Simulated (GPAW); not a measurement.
## Run report: SiH$_{2}$ClO, calculation of the molecule and its ions

- system: SiH$_{2}$ClO, multiplicity 2, SMILES O[SiH]Cl
- method: revPBE/real-space grid, UKS, scalar-relativistic datasets (GPAW 26.7.0)

The geometry comes from this level: PBE0-D4/def2-TZVP.

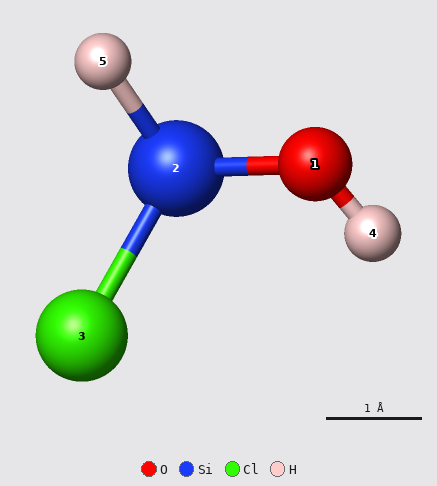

**Figure 1.** The input geometry (ball-and-stick view, seen at a tilt; atoms are numbered from 1 in the order of the input).

Key numbers:

| quantity | value |
| --- | --- |
| outcome | converged |
| ionisation energy | 8.37 eV |
| hardware | 1 thread of Arm Neoverse V2, 24 GiB of memory available, shared host |
| wall time | 20 s |
| peak memory | 0.4 GiB |

On so coarse a grid the energy depends on the position of the molecule, which gives spurious forces.

Input file (run.py):
```python
from ase.io.zmatrix import parse_zmatrix
from gpaw import GPAW

# Geometry
zmat = """
O
Si 1 r2
Cl 2 r3 1 a3
H 1 r4 2 a4 3 d4
H 2 r5 1 a5 4 d5
"""
values = dict(r2=1.639405, r3=2.06545, a3=111.11785, r4=0.959402, a4=118.3467, d4=53.91755, r5=1.488242, a5=105.25757, d5=170.88166)
mol = parse_zmatrix(zmat, defs=values)
mol.center(vacuum=4.5)

energies = {}
for name, charge, unpaired in [('neutral', 0, 1), ('oxidised', 1, 0)]:
    mol.set_initial_magnetic_moments([unpaired / len(mol)] * len(mol))
    gpaw_calc = GPAW(mode='fd',
                     h=0.25,
                     xc='revPBE',
                     charge=charge,
                     occupations={'name': 'fermi-dirac', 'width': 0.01, 'fixmagmom': unpaired > 0},
                     maxiter=100,
                     symmetry='off',
                     txt=f'{name}.txt')
    mol.calc = gpaw_calc
    energies[name] = mol.get_potential_energy()
    print(f'{name:10} {energies[name]:12.5f} eV')

ip = energies['oxidised'] - energies['neutral']
print(f'Vertical IP = {ip:.3f} eV')
```

Command:
```bash
python run.py > run.log
```

The program's output:
```
neutral       -21.91008 eV
oxidised      -13.54011 eV
Vertical IP = 8.370 eV
```
